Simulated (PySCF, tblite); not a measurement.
# C6H11FO2: geometry, infrared bands and NMR shifts

Wanted: the infrared bands and NMR shifts of C6H11FO2 (`COC/C(=C\CF)OC`), by calculation.

Programs: tblite 0.8.0 and PySCF 2.14.0, with density-fitted response routines of our own. Each step states its level of theory. These are calculated values for one molecule in the gas phase, unless marked as measured. Atoms count from 0, in the outputs and in this text.

## (1) The starting structure

20 atoms, charge 0, multiplicity 1; geometry from: force field or distance geometry start.

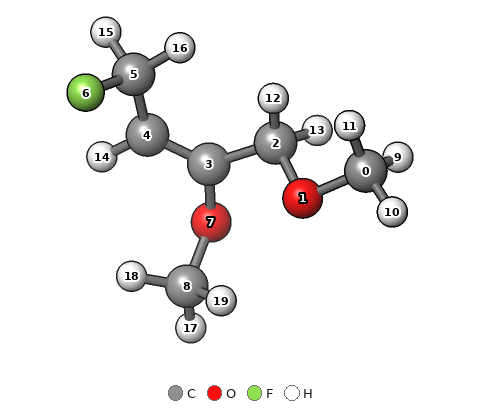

As it starts; carbon grey, oxygen red, fluorine green, hydrogen white, atoms numbered; sticks join atoms by distance.

## (2) Relaxing the molecule with GFN2-xTB

Job settings and geometry (Å):

```
{"job": {"kind": "relax", "xc": "GFN2-xTB", "basis": "xTB"}, "charge": 0, "multiplicity": 1}
C      2.451800    -1.385400     0.573000
O      1.049400    -1.212200     0.422800
C      0.933300    -0.074700    -0.380300
C     -0.492900     0.227800    -0.623200
C     -1.115600     1.329400    -0.272700
C     -0.513000     2.484600     0.383700
F     -1.149400     2.716500     1.595900
O     -1.252100    -0.769400    -1.246500
C     -2.069400    -1.533300    -0.344300
H      2.830900    -1.523600    -0.444900
H      2.638300    -2.292200     1.143000
H      2.803700    -0.460600     1.065700
H      1.512900     0.694400     0.110800
H      1.478900    -0.328100    -1.339300
H     -2.190200     1.412500    -0.518600
H     -0.712000     3.422200    -0.202400
H      0.585200     2.466100     0.493800
H     -2.626800    -2.281000    -0.960000
H     -2.748900    -0.803500     0.147500
H     -1.419500    -2.078800     0.393100
```

Started as:

```bash
$ OMP_NUM_THREADS=1 python probes_run.py task.json out
```

The driver reads the jobs from task.json and runs them one after another.

**Question.** This job is followed by: GFN2-xTB harmonic vibrations, gas phase; GIAO PBE0/pcSseg-1 NMR shielding, non-relativistic, gas phase. Predict these results of the whole session: strongest single infrared mode (GFN2-xTB); zero-point energy (GFN2-xTB); 13C shifts against TMS (PBE0/pcSseg-1); 1H shifts against TMS (PBE0/pcSseg-1, means over atoms taken as alike); 17O shifts against H2O (PBE0/pcSseg-1); 19F shifts against CFCl3 (PBE0/pcSseg-1).

The runs gave:

```
                                                              quantity                                     value
                             strongest single infrared mode (GFN2-xTB)                     1728 cm⁻¹, 134 km/mol
                                          zero-point energy (GFN2-xTB)                            101.2 kcal/mol
                                13C shifts against TMS (PBE0/pcSseg-1)  162.3, 104.9, 84.6, 77.1, 60.5, 56.0 ppm
1H shifts against TMS (PBE0/pcSseg-1, means over atoms taken as alike)          5.36, 4.79, 3.89, 3.67, 3.43 ppm
                                17O shifts against H2O (PBE0/pcSseg-1)                           118.7, 25.5 ppm
                              19F shifts against CFCl3 (PBE0/pcSseg-1)                                -246.8 ppm
```

In words: Over 174 steps the energy fell by 0.820 eV; of the close pairs, C3–O7 changed most, 1.400 to 1.361 Å. All 54 modes are real, so the xTB geometry is a minimum. The strongest single mode, at 1728 cm⁻¹, moves mainly C3 and C4. GFN2-xTB is a fitted tight-binding method: band positions and strengths are rough. Its intensities can rank the bands wrongly. C3 (alkene carbon bearing oxygen) lies farthest downfield among carbon, at 162.3 ppm; an sp2 carbon further deshielded by the attached heteroatom. H15, H16 (mean) (hydrogen on an allylic sp3 CH2 bonded to F) lies farthest downfield among hydrogen, at 5.36 ppm; its carbon carries F, which withdraws density. At PBE0/pcSseg-1: The largest span, 171 ppm, is at C3, where the paramagnetic term is -232 ppm.

Wall times with 20 atoms in the input: PBE0/pcSseg-1 NMR shielding in PySCF, 68 s, on one thread of Arm Neoverse N1. The times give a sense of scale. The hosts were shared with other jobs, which can slow a run.
